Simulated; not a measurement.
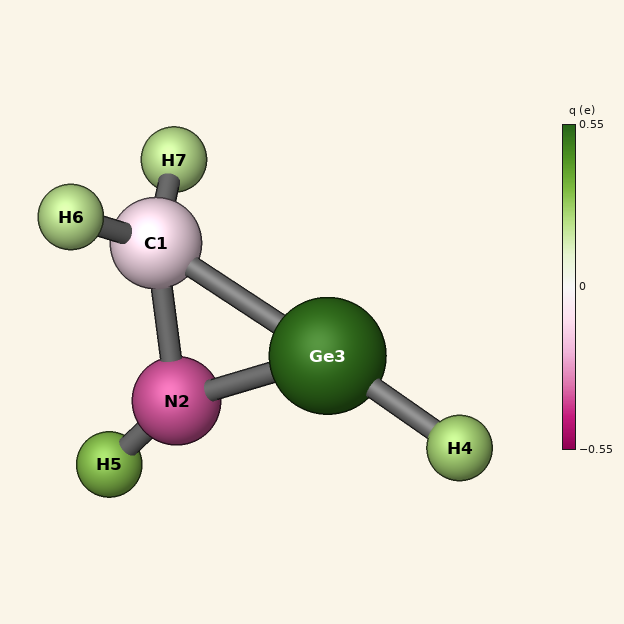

Atoms are coloured by their Mulliken charges. The species has charge +1 and is a spin singlet. The computed structure is the end point of a PBE0-D4/def2-TZVP optimisation. No frequency run is at hand to confirm it as a minimum. Level of theory: RKS PBE0-D4/def2-TZVP.

List the Mulliken charges.

```tsv
atom	value (e)
C1	−0.11
N2	−0.37
Ge3	0.52
H4	0.24
H5	0.31
H6	0.21
H7	0.21
```

Mulliken values depend strongly on the basis set and can even reverse the polarity of a bond.

Timing: the PBE0-D4/def2-TZVP run behind this (7 atoms in its input) needed 16 s (wall time) on 2 threads of Arm Neoverse V2. The host was shared with other jobs. The program was a development build.
